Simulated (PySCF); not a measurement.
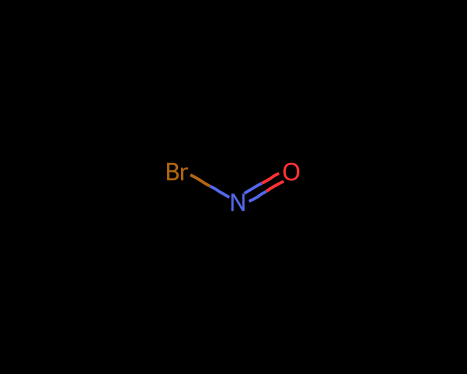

Structural formula above. The computed structure is the end point of a PBE0-D3(BJ)/def2-SVP optimisation. No frequency run is at hand to confirm it as a minimum.

Describe the 3D structure.

Formula NBrO. Its SMILES string is `O=NBr`. The point group is Cs. Coordination: 1 N bent.

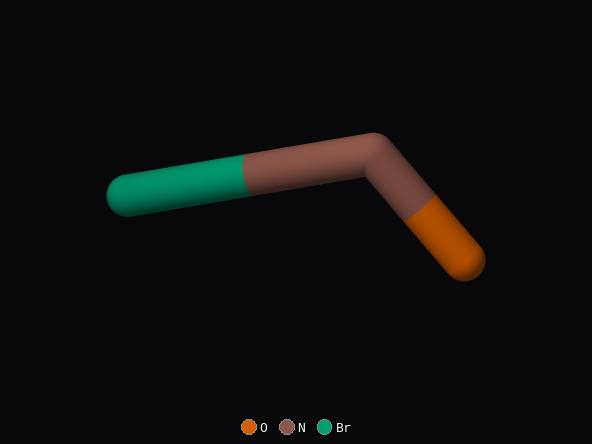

The PBE0-D3(BJ)/def2-SVP geometry optimisation behind this (3 atoms in its input) took 5.2 s of wall time on one thread of Arm Neoverse V1, with a peak memory of 0.28 GiB. The host was shared with other jobs, which can slow a run.
